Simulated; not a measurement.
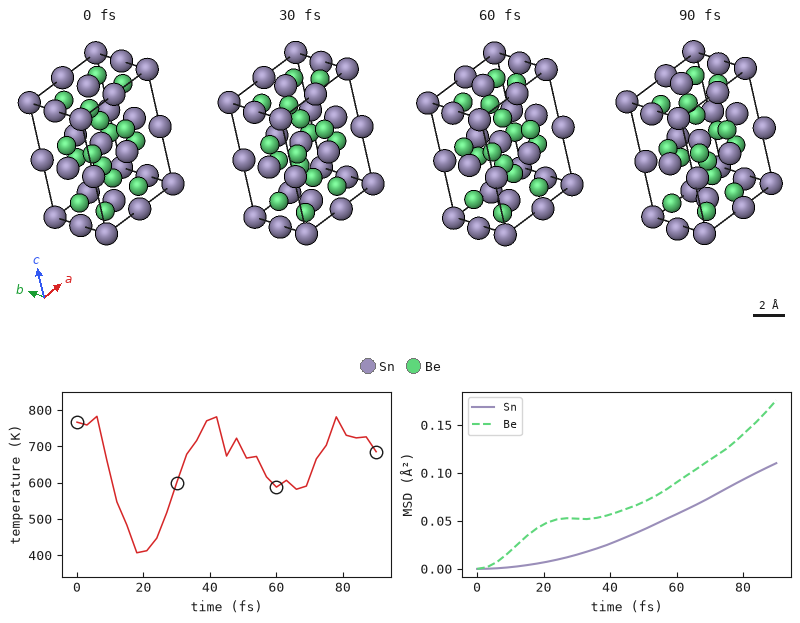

Molecular dynamics of a 24-atom cell of Be₂Sn (built on the antifluorite type), 90 fs long. Frames and the history of the run. A spheres-only model of the reduced simulation cell, seen slightly off an axis. Lengths and directions refer to the drawn axes.

Level of theory: DFT, PBEsol, plane waves, PAW. Run with plane-wave cutoff 420 eV; k-point mesh 2 × 2 × 2; Fermi-Dirac smearing 0.069 eV; Langevin thermostat and barostat (NPT); set temperature 800 K; time step 3 fs.

Input file:
```yaml
crystal:
  lattice:
    - [0.0, 5.803131113, 5.803131113]
    - [5.803131113, 0.0, 5.803131113]
    - [5.803131113, 5.803131113, 0.0]
  atoms:
    - { symbol: Sn, position: [0.0, 0.0, 0.0] }
    - { symbol: Be, position: [0.125, 0.125, 0.125] }
    - { symbol: Be, position: [0.375, 0.375, 0.375] }
    - { symbol: Sn, position: [0.0, 0.0, 0.5] }
    - { symbol: Be, position: [0.125, 0.125, 0.625] }
    - { symbol: Be, position: [0.375, 0.375, 0.875] }
    - { symbol: Sn, position: [0.0, 0.5, 0.0] }
    - { symbol: Be, position: [0.125, 0.625, 0.125] }
    - { symbol: Be, position: [0.375, 0.875, 0.375] }
    - { symbol: Sn, position: [0.0, 0.5, 0.5] }
    - { symbol: Be, position: [0.125, 0.625, 0.625] }
    - { symbol: Be, position: [0.375, 0.875, 0.875] }
    - { symbol: Sn, position: [0.5, 0.0, 0.0] }
    - { symbol: Be, position: [0.625, 0.125, 0.125] }
    - { symbol: Be, position: [0.875, 0.375, 0.375] }
    - { symbol: Sn, position: [0.5, 0.0, 0.5] }
    - { symbol: Be, position: [0.625, 0.125, 0.625] }
    - { symbol: Be, position: [0.875, 0.375, 0.875] }
    - { symbol: Sn, position: [0.5, 0.5, 0.0] }
    - { symbol: Be, position: [0.625, 0.625, 0.125] }
    - { symbol: Be, position: [0.875, 0.875, 0.375] }
    - { symbol: Sn, position: [0.5, 0.5, 0.5] }
    - { symbol: Be, position: [0.625, 0.625, 0.625] }
    - { symbol: Be, position: [0.875, 0.875, 0.875] }
kpoints:
  mp_grid: { grid: [2, 2, 2] }
hamiltonian:
  xc: pbesol
scf:
  occupations: { method: fermi_dirac, width: 0.069 }
md:
  ensemble: npt_langevin
  temperature: 800
  timestep: 3.0
  n_steps: 30
  initial_velocities: maxwell_boltzmann
  seed: 2829
```

Run as
```bash
dft run input.yaml --threads 4 --pin off --max-ram 3686MiB --backend cpu --events-out ev --progress --plain --runs-dir out
```

### What do the frames and curves show?

Root-mean-square distances from the starting positions over the second half, with the common drift of all atoms taken out: Be 0.33 Å, Sn 0.27 Å. The run lasts only 90 fs, too short to tell vibration from diffusion. The mean temperature in the second half is 671 K (standard deviation 58 K). The potential energy still changes at the end, so equilibrium isn't shown. The potential energy in the second half lies on average 34.7 meV per atom above the first frame. The mean pressure there is −1.3 GPa. The volume ends +1.3 % from the start.

Limits of the set-up: the k-point mesh may be coarse for a cell with partly filled bands.

Cost: 4 min on 4 threads of Arm Neoverse N1, on a shared host, peak memory 1.5 GiB.
